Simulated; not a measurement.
# GeF₂: zone-centre modes as displacements

GeF₂ (space group P4̄2₁m, No. 113); a = 5.090 Å and c = 4.963 Å. The arrows show how the atoms move in three of the vibrations at the zone centre; half a period later all arrows turn round. Modes computed with PBE from the forces in 1 × 1 × 1 supercells with displaced atoms (a plane-wave cutoff of 420 eV and 4 × 4 × 4 k-points in the supercell), at the computed lattice constants.

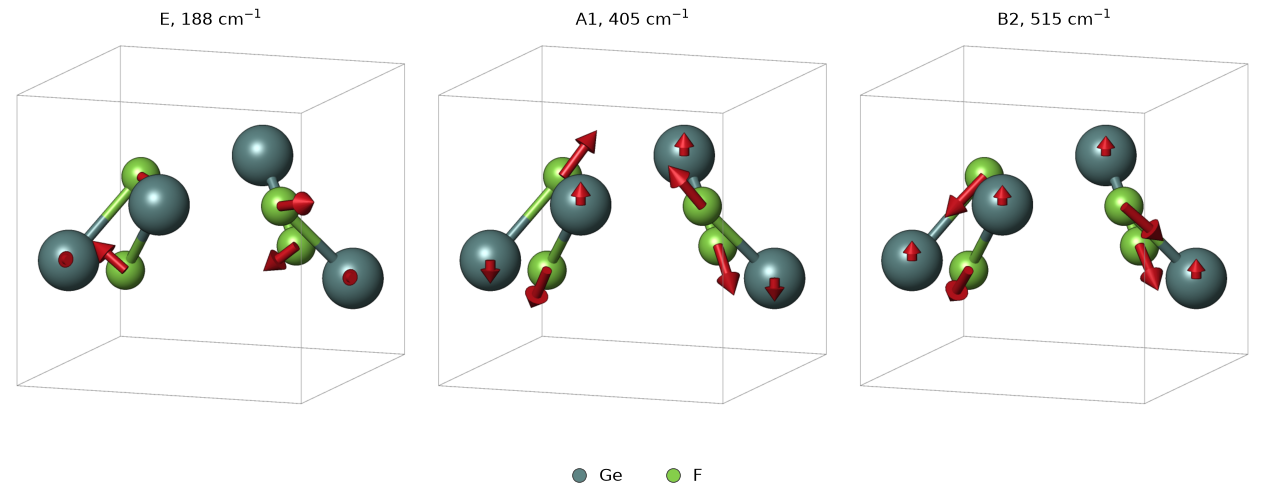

- The E mode at 188 cm⁻¹ is twofold, so the motion can also point elsewhere; in it F has 89 % of the kinetic energy. It absorbs infrared light.
- The A1 mode at 405 cm⁻¹: F has 76 % of the kinetic energy. It is seen in Raman scattering.
- The B2 mode at 515 cm⁻¹: F has 81 % of the kinetic energy. It is active in infrared absorption and Raman scattering.
- For polar vibrations these are the transverse frequencies; the longitudinal partner, which the crystal's own electric field lifts, lies higher.

The structure was drawn up for calculations; no measured crystal of this kind stands behind it.

The run (DFPT phonons and Raman tensors, PBE, GeF2, 6 atoms, k-mesh 4×4×4, cutoff 420 eV) took 1.8 min on 8 threads of Arm Neoverse V2, shared host.
